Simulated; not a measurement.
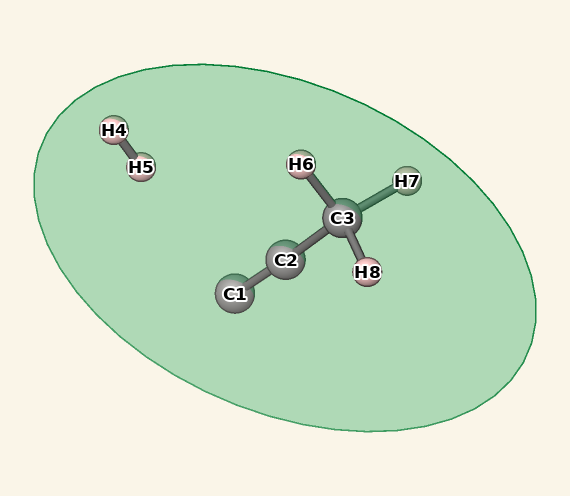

A disc through the centre of mass is drawn in. Atoms fade into the background with distance from the viewer. Charge −1, singlet. The computed structure is the end point of a PBE0-D4/def2-TZVPD optimisation. No frequency run is at hand to confirm it as a minimum.

### Is the plane of the disc a mirror plane of the structure?

Yes. The reflection leaves C1, C2, C3, H4, H5, H6 in place and moves H7 ↔ H8. The point group is Cs.

Time and hardware: the PBE0-D4/def2-TZVPD run behind this (8 atoms in its input) took 10 s of wall time on 2 threads of Intel Xeon 6975P-C. The host was shared with other jobs. The program was a development build.
